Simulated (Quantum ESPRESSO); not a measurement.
# Band extrema and thermoelectric coefficients of Si, part 4 of 5

Wanted: the gap, valleys, effective masses and constant-relaxation-time transport of Si.

Quantum ESPRESSO 7.5; DFT PBEsol, scalar-relativistic, plane waves, GBRV ultrasoft pseudopotentials.

So far, gap on the ground-state mesh (eV): step 2 (a first look on a coarse mesh) 0.594; step 3 (relaxing the structure) 0.476. The relaxed cell has a = 5.432 Å (conventional setting).

## Step 6: Bands along a path

Eigenvalues along a path through the zone show the dispersion between the points of the mesh.

A path through the symmetry points, for the eye.

bands.in

```
 &control
  verbosity = 'high'
    calculation='bands',
    prefix='x',
    outdir='./tmp',
    pseudo_dir='./pseudo',
 /
 &system
  nbnd = 12
    ibrav=0,
    nat=2,
    ntyp=1,
    ecutwfc=40.0,
    ecutrho=240.0,
    occupations='fixed',
 /
 &electrons
  diago_full_acc = .true.
  diago_thr_init = 1.0d-9
    conv_thr=1.0d-12,
    mixing_beta=0.7,
    electron_maxstep=100,
 /
ATOMIC_SPECIES
 Si     28.0850  Si.upf
CELL_PARAMETERS angstrom
     0.000000000    2.716060276    2.716060276
     2.716060276    0.000000000    2.716060276
     2.716060276    2.716060276    0.000000000
ATOMIC_POSITIONS crystal
 Si     0.000000000   0.000000000   0.000000000
 Si     0.250000000   0.250000000   0.250000000
K_POINTS crystal
 50
   0.000000000  0.000000000  0.000000000 1
   0.062500000  0.000000000  0.062500000 1
   0.125000000  0.000000000  0.125000000 1
   0.187500000  0.000000000  0.187500000 1
   0.250000000  0.000000000  0.250000000 1
   0.312500000  0.000000000  0.312500000 1
   0.375000000  0.000000000  0.375000000 1
   0.437500000  0.000000000  0.437500000 1
      [... 42 more points cut here ...]
```

On the command line:

```
$ OMP_NUM_THREADS=1 mpirun -n 4 pw.x -nk 4 -in bands.in > bands.out
```

What it wrote:

```text
[banner, memory and clock lines left out]
Program PWSCF v.7.5

     Atomic positions and unit cell read from directory:
     ./tmp/x.save/

     Message from routine setup:
     using ibrav=0 with symmetry is DISCOURAGED, use correct ibrav instead

     G-vector sticks info

     bravais-lattice index     =            0
     lattice parameter (alat)  =       7.2586  a.u.
     unit-cell volume          =     270.4237 (a.u.)^3
     number of atoms/cell      =            2
     number of atomic types    =            1
     number of electrons       =         8.00
     number of Kohn-Sham states=           12
     kinetic-energy cutoff     =      40.0000  Ry
     charge density cutoff     =     240.0000  Ry
     Exchange-correlation= SLA  PW   PSX  PSC
                           (   1   4  10   8   0   0   0)

     celldm(1)=   7.258607  celldm(2)=   0.000000  celldm(3)=   0.000000
     celldm(4)=   0.000000  celldm(5)=   0.000000  celldm(6)=   0.000000

     crystal axes: (cart. coord. in units of alat)
               a(1) = (   0.000000   0.707107   0.707107 )
               a(2) = (   0.707107   0.000000   0.707107 )
               a(3) = (   0.707107   0.707107   0.000000 )

     reciprocal axes: (cart. coord. in units 2 pi/alat)
               b(1) = ( -0.707107  0.707107  0.707107 )
               b(2) = (  0.707107 -0.707107  0.707107 )
               b(3) = (  0.707107  0.707107 -0.707107 )

     PseudoPot. # 1 for Si read from file:
     ./pseudo/Si.upf
     Pseudo is Ultrasoft + core correction, Zval =  4.0
     Using radial grid of  899 points,  6 beta functions with:
                l(1) =   0
                l(2) =   0
                l(3) =   1
                l(4) =   1
                l(5) =   2
                l(6) =   2
     Q(r) pseudized with  8 coefficients,  rinner =    0.900   0.900   0.900
                                                       0.900   0.900

     atomic species   valence    mass     pseudopotential
     Si                4.00    28.08500     Si( 1.00)

     48 Sym. Ops., with inversion, found (24 have fractional translation)

   Cartesian axes

     site n.     atom                  positions (alat units)
         1        Si     tau(   1) = (   0.0000000   0.0000000   0.0000000  )
         2        Si     tau(   2) = (   0.3535534   0.3535534   0.3535534  )

   Crystallographic axes

     site n.     atom                  positions (cryst. coord.)
         1        Si     tau(   1) = (  0.0000000  0.0000000  0.0000000  )
         2        Si     tau(   2) = (  0.2500000  0.2500000  0.2500000  )

     number of k points=    50
                       cart. coord. in units 2pi/alat
        k(    1) = (   0.0000000   0.0000000   0.0000000), wk =   0.0400000
        k(    2) = (   0.0000000   0.0883883   0.0000000), wk =   0.0400000
        k(    3) = (   0.0000000   0.1767767   0.0000000), wk =   0.0400000
        k(    4) = (  -0.0000000   0.2651650   0.0000000), wk =   0.0400000
        k(    5) = (   0.0000000   0.3535534   0.0000000), wk =   0.0400000
        k(    6) = (   0.0000000   0.4419417  -0.0000000), wk =   0.0400000
        [...]

                       cryst. coord.
        k(    1) = (   0.0000000   0.0000000   0.0000000), wk =   0.0400000
        k(    2) = (   0.0625000   0.0000000   0.0625000), wk =   0.0400000
        k(    3) = (   0.1250000   0.0000000   0.1250000), wk =   0.0400000
        k(    4) = (   0.1875000   0.0000000   0.1875000), wk =   0.0400000
        k(    5) = (   0.2500000   0.0000000   0.2500000), wk =   0.0400000
        k(    6) = (   0.3125000   0.0000000   0.3125000), wk =   0.0400000
        [...]

     Dense  grid:    16889 G-vectors     FFT dimensions: (  36,  36,  36)

     Smooth grid:     9305 G-vectors     FFT dimensions: (  32,  32,  32)

     Dynamical RAM for                 wfc:       0.21 MB

     Dynamical RAM for     wfc (w. buffer):       0.21 MB

     Dynamical RAM for           str. fact:       0.26 MB

     Dynamical RAM for           local pot:       0.00 MB

     Dynamical RAM for          nlocal pot:       0.63 MB

     Dynamical RAM for                qrad:       1.24 MB

     Dynamical RAM for          rho,v,vnew:       1.84 MB

     Dynamical RAM for           G-vectors:       1.04 MB

     Dynamical RAM for          h,s,v(r/c):       0.03 MB

     Dynamical RAM for          <psi|beta>:       0.01 MB

     Dynamical RAM for                 psi:       0.42 MB

     Dynamical RAM for                hpsi:       0.42 MB

     Dynamical RAM for                spsi:       0.42 MB

     Dynamical RAM for      wfcinit/wfcrot:       0.43 MB

     Dynamical RAM for           addusdens:      12.30 MB

     The potential is recalculated from file :
     ./tmp/x.save/charge-density

     Starting wfcs are    8 randomized atomic wfcs +    4 random wfcs

     Band Structure Calculation
     Davidson diagonalization with overlap

     Computing kpt #:     1  of    13 on this pool

     Computing kpt #:     2  of    13 on this pool

     Computing kpt #:     3  of    13 on this pool

     Computing kpt #:     4  of    13 on this pool

     Computing kpt #:     5  of    13 on this pool

     Computing kpt #:     6  of    13 on this pool

     Computing kpt #:     7  of    13 on this pool

     Computing kpt #:     8  of    13 on this pool

     Computing kpt #:     9  of    13 on this pool

     Computing kpt #:    10  of    13 on this pool

     Computing kpt #:    11  of    13 on this pool

     Computing kpt #:    12  of    13 on this pool

     Computing kpt #:    13  of    13 on this pool

     ethr =  1.00E-09,  avg # of iterations = 35.9

     End of band structure calculation

          k = 0.0000 0.0000 0.0000 (  1139 PWs)   bands (ev):

    -5.8430   6.1395   6.1395   6.1395   8.6600   8.6600   8.6600   9.4387
    13.8404  13.8404  13.8493  17.2412

          k = 0.0000 0.0884 0.0000 (  1183 PWs)   bands (ev):

    -5.7744   5.7157   5.8722   5.8722   8.4911   9.0109   9.0109   9.8427
    13.3363  13.9159  14.1528  17.3611

          k = 0.0000 0.1768 0.0000 (  1163 PWs)   bands (ev):

    -5.5694   4.7999   5.3224   5.3224   8.0856   9.8088   9.8088  10.4718
    12.5840  14.1423  14.9576  17.7182

          k =-0.0000 0.2652 0.0000 (  1170 PWs)   bands (ev):

    -5.2296   3.7315   4.7458   4.7458   7.6118  10.1163  10.7916  10.7916
    12.9647  14.5193  16.0797  18.2978

     [... levels at further points cut ...]
          k = 0.0000 0.7071 0.0000 (  1162 PWs)   bands (ev):

    -1.6877  -1.6877   3.2676   3.2676   6.7395   6.7395  16.1873  16.1873
    17.0733  17.0733  18.6304  18.6304

     XML data file, pseudopotentials, collected wavefunctions
```

The job ended after 3 s (4 MPI ranks of Arm Neoverse V1, shared host; peak memory 0.08 GiB).

The electronic bands at the labelled points (eV, zero at the Fermi or highest occupied level of the dense run; v1 is the highest filled band, c1 the lowest empty one):

| point | v3 | v2 | v1 | c1 | c2 | c3 | c4 |
| --- | --- | --- | --- | --- | --- | --- | --- |
| Γ | 0.00 | 0.00 | 0.00 | 2.52 | 2.52 | 2.52 | 3.30 |
| X | -7.83 | -2.87 | -2.87 | 0.60 | 0.60 | 10.05 | 10.05 |
| U | -7.24 | -4.36 | -2.44 | 1.10 | 4.05 | 7.42 | 7.95 |
| jump to K | -7.24 | -4.36 | -2.44 | 1.10 | 4.05 | 7.42 | 7.95 |
| Γ | 0.00 | 0.00 | 0.00 | 2.52 | 2.52 | 2.52 | 3.30 |
| L | -7.01 | -1.20 | -1.20 | 1.46 | 3.28 | 3.28 | 7.52 |
| W | -7.66 | -3.90 | -3.90 | 4.18 | 4.18 | 4.94 | 4.94 |
| X | -7.83 | -2.87 | -2.87 | 0.60 | 0.60 | 10.05 | 10.05 |

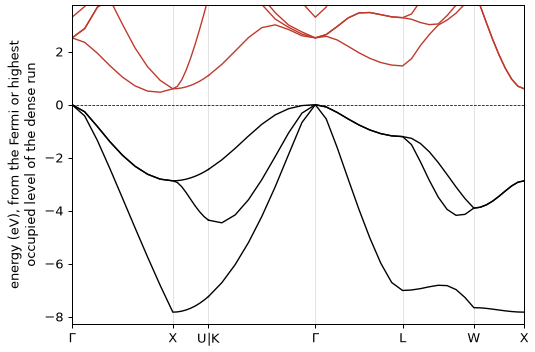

Electronic bands along the path; lines of filled and empty bands in two colours.

The path shows an indirect gap of 0.47 eV (valence top at Γ, conduction bottom between Γ and X). The least direct gap is 2.52 eV.

## Step 7: Locating the extrema

An extremum need not lie on a mesh point. Small steps around each candidate give slope and curvature, and a Newton step moves towards the true extremum.

bands.in

```
 &control
  verbosity = 'high'
    calculation='bands',
    prefix='x',
    outdir='./tmp',
    pseudo_dir='./pseudo',
 /
 &system
  nbnd = 12
    ibrav=0,
    nat=2,
    ntyp=1,
    ecutwfc=40.0,
    ecutrho=240.0,
    occupations='fixed',
 /
 &electrons
  diago_full_acc = .true.
  diago_thr_init = 1.0d-9
    conv_thr=1.0d-12,
    mixing_beta=0.7,
    electron_maxstep=100,
 /
ATOMIC_SPECIES
 Si     28.0850  Si.upf
CELL_PARAMETERS angstrom
     0.000000000    2.716060276    2.716060276
     2.716060276    0.000000000    2.716060276
     2.716060276    2.716060276    0.000000000
ATOMIC_POSITIONS crystal
 Si     0.000000000   0.000000000   0.000000000
 Si     0.250000000   0.250000000   0.250000000
K_POINTS crystal
 19
   0.000000000  0.444444444  0.444444444 1
   0.000000000  0.468500706  0.468500706 1
   0.024056261  0.444444444  0.468500706 1
   0.024056261  0.468500706  0.444444444 1
   0.017010345  0.461454790  0.478465135 1
  -0.017010345  0.461454790  0.444444444 1
   0.017010345  0.478465135  0.461454790 1
  -0.017010345  0.444444444  0.461454790 1
   0.034020691  0.461454790  0.461454790 1
   0.000000000  0.427434099  0.461454790 1
   0.000000000  0.420388183  0.420388183 1
  -0.024056261  0.444444444  0.420388183 1
  -0.024056261  0.420388183  0.444444444 1
  -0.017010345  0.427434099  0.410423754 1
   0.017010345  0.427434099  0.444444444 1
  -0.017010345  0.410423754  0.427434099 1
   0.017010345  0.444444444  0.427434099 1
  -0.034020691  0.427434099  0.427434099 1
   0.000000000  0.461454790  0.427434099 1
```

What it wrote:

```text
[banner, memory and clock lines left out]
Program PWSCF v.7.5

     Atomic positions and unit cell read from directory:
     ./tmp/x.save/

     Message from routine setup:
     using ibrav=0 with symmetry is DISCOURAGED, use correct ibrav instead

     G-vector sticks info

     bravais-lattice index     =            0
     lattice parameter (alat)  =       7.2586  a.u.
     unit-cell volume          =     270.4237 (a.u.)^3
     number of atoms/cell      =            2
     number of atomic types    =            1
     number of electrons       =         8.00
     number of Kohn-Sham states=           12
     kinetic-energy cutoff     =      40.0000  Ry
     charge density cutoff     =     240.0000  Ry
     Exchange-correlation= SLA  PW   PSX  PSC
                           (   1   4  10   8   0   0   0)

     celldm(1)=   7.258607  celldm(2)=   0.000000  celldm(3)=   0.000000
     celldm(4)=   0.000000  celldm(5)=   0.000000  celldm(6)=   0.000000

     crystal axes: (cart. coord. in units of alat)
               a(1) = (   0.000000   0.707107   0.707107 )
               a(2) = (   0.707107   0.000000   0.707107 )
               a(3) = (   0.707107   0.707107   0.000000 )

     reciprocal axes: (cart. coord. in units 2 pi/alat)
               b(1) = ( -0.707107  0.707107  0.707107 )
               b(2) = (  0.707107 -0.707107  0.707107 )
               b(3) = (  0.707107  0.707107 -0.707107 )

     PseudoPot. # 1 for Si read from file:
     ./pseudo/Si.upf
     Pseudo is Ultrasoft + core correction, Zval =  4.0
     Using radial grid of  899 points,  6 beta functions with:
                l(1) =   0
                l(2) =   0
                l(3) =   1
                l(4) =   1
                l(5) =   2
                l(6) =   2
     Q(r) pseudized with  8 coefficients,  rinner =    0.900   0.900   0.900
                                                       0.900   0.900

     atomic species   valence    mass     pseudopotential
     Si                4.00    28.08500     Si( 1.00)

     48 Sym. Ops., with inversion, found (24 have fractional translation)

   Cartesian axes

     site n.     atom                  positions (alat units)
         1        Si     tau(   1) = (   0.0000000   0.0000000   0.0000000  )
         2        Si     tau(   2) = (   0.3535534   0.3535534   0.3535534  )

   Crystallographic axes

     site n.     atom                  positions (cryst. coord.)
         1        Si     tau(   1) = (  0.0000000  0.0000000  0.0000000  )
         2        Si     tau(   2) = (  0.2500000  0.2500000  0.2500000  )

     number of k points=    19
                       cart. coord. in units 2pi/alat
        k(    1) = (   0.6285394   0.0000000  -0.0000000), wk =   0.1052632
        k(    2) = (   0.6625601  -0.0000000   0.0000000), wk =   0.1052632
        k(    3) = (   0.6285394   0.0340207  -0.0000000), wk =   0.1052632
        k(    4) = (   0.6285394  -0.0000000   0.0340207), wk =   0.1052632
        k(    5) = (   0.6525956   0.0240563   0.0000000), wk =   0.1052632
        k(    6) = (   0.6525956  -0.0240563   0.0000000), wk =   0.1052632
        [...]

                       cryst. coord.
        k(    1) = (   0.0000000   0.4444444   0.4444444), wk =   0.1052632
        k(    2) = (  -0.0000000   0.4685007   0.4685007), wk =   0.1052632
        k(    3) = (   0.0240563   0.4444444   0.4685007), wk =   0.1052632
        k(    4) = (   0.0240563   0.4685007   0.4444444), wk =   0.1052632
        k(    5) = (   0.0170103   0.4614548   0.4784651), wk =   0.1052632
        k(    6) = (  -0.0170103   0.4614548   0.4444444), wk =   0.1052632
        [...]

     Dense  grid:    16889 G-vectors     FFT dimensions: (  36,  36,  36)

     Smooth grid:     9305 G-vectors     FFT dimensions: (  32,  32,  32)

     Dynamical RAM for                 wfc:       0.21 MB

     Dynamical RAM for     wfc (w. buffer):       0.21 MB

     Dynamical RAM for           str. fact:       0.26 MB

     Dynamical RAM for           local pot:       0.00 MB

     Dynamical RAM for          nlocal pot:       0.63 MB

     Dynamical RAM for                qrad:       1.24 MB

     Dynamical RAM for          rho,v,vnew:       1.84 MB

     Dynamical RAM for           G-vectors:       1.04 MB

     Dynamical RAM for          h,s,v(r/c):       0.03 MB

     Dynamical RAM for          <psi|beta>:       0.01 MB

     Dynamical RAM for                 psi:       0.42 MB

     Dynamical RAM for                hpsi:       0.42 MB

     Dynamical RAM for                spsi:       0.42 MB

     Dynamical RAM for      wfcinit/wfcrot:       0.43 MB

     Dynamical RAM for           addusdens:      12.30 MB

     The potential is recalculated from file :
     ./tmp/x.save/charge-density

     Starting wfcs are    8 randomized atomic wfcs +    4 random wfcs

     Band Structure Calculation
     Davidson diagonalization with overlap

     Computing kpt #:     1  of     5 on this pool

     Computing kpt #:     2  of     5 on this pool

     Computing kpt #:     3  of     5 on this pool

     Computing kpt #:     4  of     5 on this pool

     Computing kpt #:     5  of     5 on this pool

     ethr =  1.00E-09,  avg # of iterations = 36.3

     End of band structure calculation

          k = 0.6285 0.0000-0.0000 (  1154 PWs)   bands (ev):

    -2.5156  -0.7956   3.3165   3.3165   6.6155   7.0105  15.4348  15.4348
    17.6334  17.8411  17.8411  18.1442

          k = 0.6626-0.0000 0.0000 (  1162 PWs)   bands (ev):

    -2.1658  -1.1890   3.2833   3.2833   6.6518   6.8745  15.8579  15.8579
    17.4084  17.4084  18.0513  18.5709

          k = 0.6285 0.0340-0.0000 (  1154 PWs)   bands (ev):

    -2.5097  -0.7958   3.2790   3.2920   6.6762   7.0637  15.2577  15.4338
    17.6056  17.7103  17.7900  18.3021

          k = 0.6285-0.0000 0.0340 (  1154 PWs)   bands (ev):

    -2.5097  -0.7958   3.2790   3.2920   6.6762   7.0637  15.2577  15.4338
    17.6056  17.7103  17.7900  18.3021

     [... levels at further points cut ...]
          k = 0.6285-0.0241 0.0241 (  1154 PWs)   bands (ev):

    -2.5098  -0.7958   3.2476   3.3246   6.6701   7.0688  15.3343  15.3516
    17.6751  17.6958  17.7547  18.2732

     XML data file, pseudopotentials, collected wavefunctions
```

It took 1.6 s on 4 MPI ranks; peak memory 0.08 GiB; 6 s of CPU time.

## Step 8: Search between mesh points

bands.in

```
 &control
  verbosity = 'high'
    calculation='bands',
    prefix='x',
    outdir='./tmp',
    pseudo_dir='./pseudo',
 /
 &system
  nbnd = 12
    ibrav=0,
    nat=2,
    ntyp=1,
    ecutwfc=40.0,
    ecutrho=240.0,
    occupations='fixed',
 /
 &electrons
  diago_full_acc = .true.
  diago_thr_init = 1.0d-9
    conv_thr=1.0d-12,
    mixing_beta=0.7,
    electron_maxstep=100,
 /
ATOMIC_SPECIES
 Si     28.0850  Si.upf
CELL_PARAMETERS angstrom
     0.000000000    2.716060276    2.716060276
     2.716060276    0.000000000    2.716060276
     2.716060276    2.716060276    0.000000000
ATOMIC_POSITIONS crystal
 Si     0.000000000   0.000000000   0.000000000
 Si     0.250000000   0.250000000   0.250000000
K_POINTS crystal
 19
   0.000000000  0.425271625  0.425271625 1
   0.000000000  0.433290379  0.433290379 1
   0.008018754  0.425271625  0.433290379 1
   0.008018754  0.433290379  0.425271625 1
   0.005670115  0.430941740  0.436611855 1
  -0.005670115  0.430941740  0.425271625 1
   0.005670115  0.436611855  0.430941740 1
  -0.005670115  0.425271625  0.430941740 1
   0.011340230  0.430941740  0.430941740 1
   0.000000000  0.419601510  0.430941740 1
   0.000000000  0.417252871  0.417252871 1
  -0.008018754  0.425271625  0.417252871 1
  -0.008018754  0.417252871  0.425271625 1
  -0.005670115  0.419601510  0.413931395 1
   0.005670115  0.419601510  0.425271625 1
  -0.005670115  0.413931395  0.419601510 1
   0.005670115  0.425271625  0.419601510 1
  -0.011340230  0.419601510  0.419601510 1
   0.000000000  0.430941740  0.419601510 1
```

What it wrote:

```text
[banner, memory and clock lines left out]
Program PWSCF v.7.5

     Atomic positions and unit cell read from directory:
     ./tmp/x.save/

     Message from routine setup:
     using ibrav=0 with symmetry is DISCOURAGED, use correct ibrav instead

     G-vector sticks info

     bravais-lattice index     =            0
     lattice parameter (alat)  =       7.2586  a.u.
     unit-cell volume          =     270.4237 (a.u.)^3
     number of atoms/cell      =            2
     number of atomic types    =            1
     number of electrons       =         8.00
[...]
17.4468  17.9369  18.0515  18.0515

          k = 0.6014 0.0113-0.0000 (  1152 PWs)   bands (ev):

    -2.7834  -0.4755   3.3516   3.3535   6.6120   7.1456  15.0584  15.0789
    17.3256  17.7900  18.1726  18.2091

          k = 0.6014-0.0000 0.0113 (  1152 PWs)   bands (ev):

    -2.7834  -0.4755   3.3516   3.3535   6.6120   7.1456  15.0584  15.0789
    17.3256  17.7900  18.1726  18.2091

     [... levels at further points cut ...]
          k = 0.6014-0.0080 0.0080 (  1152 PWs)   bands (ev):

    -2.7834  -0.4755   3.3483   3.3569   6.6120   7.1456  15.0680  15.0692
    17.3259  17.7896  18.1893  18.1924

     XML data file, pseudopotentials, collected wavefunctions
```

Elapsed: 1.6 s, on 4 MPI ranks; peak memory 0.09 GiB; 5.9 s of CPU time.

[end of part 4 of 5]

[Launcher and loader lines and one remark on files are left out of these logs.]

[Logs are printed without paths, hosts, clocks, repeated set-up lines and the standing remarks that a program may print on its own settings, such as how far it seeks lower states.]

[Hosts, paths, dates, database ids (printed as entryN), source tags and the programs' standing remarks are cut or masked in the printed files.]
